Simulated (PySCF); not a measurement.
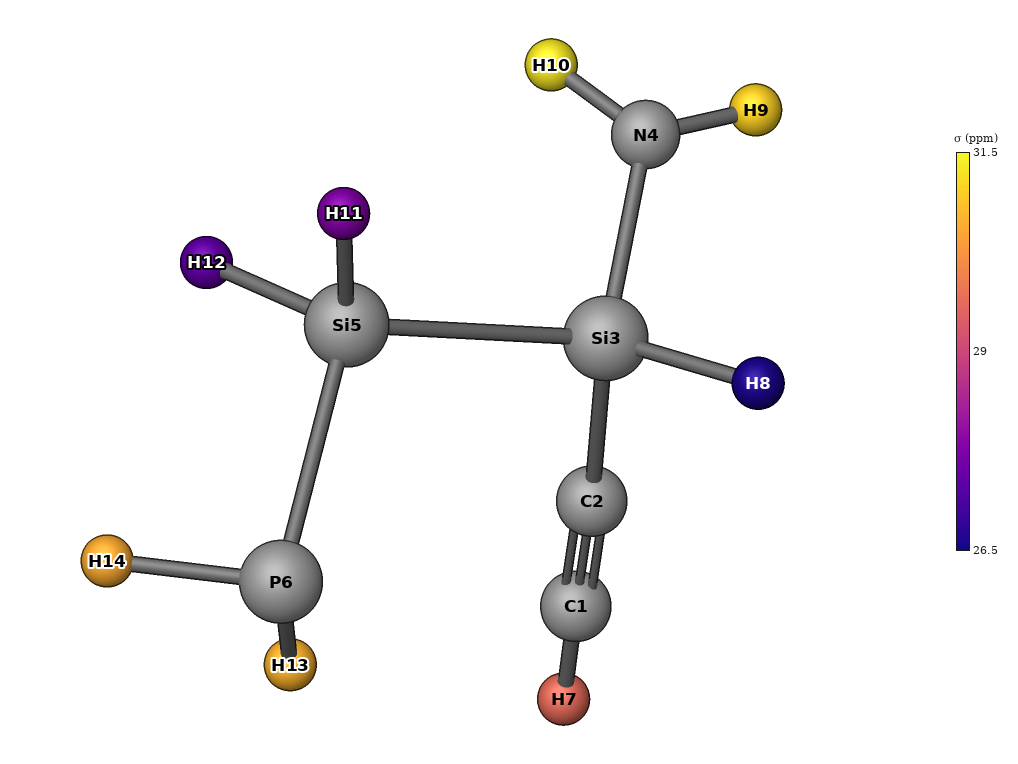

Atoms are coloured by their isotropic NMR shieldings (H only, the others grey). Geometry: an end point of a reaction path computed with GFN2-xTB. Level of theory: GIAO PBE0/pcSseg-1 NMR shielding, non-relativistic, gas phase (PySCF 2.14.0).

Which H atom is the most shielded (lowest chemical shift)?

Answer. H10 (31.29 ppm).

Which H atom is the least shielded (highest chemical shift)?

Answer. H8 (26.63 ppm).

How wide is the range of H shifts?

Answer. 4.66 ppm.

Give the isotropic NMR shieldings of the H atoms atom by atom.

| atom | σ (ppm) |
| --- | --- |
| H7 | 29.64 |
| H8 | 26.63 |
| H9 | 31.05 |
| H10 | 31.29 |
| H11 | 27.81 |
| H12 | 27.41 |
| H13 | 30.66 |
| H14 | 30.58 |

Run time: the PBE0/pcSseg-1 NMR shielding run behind this (14 atoms in its input) needed 16 s of wall time on one thread of Arm Neoverse V2, with a peak memory of 0.74 GiB. The host was shared with other jobs.
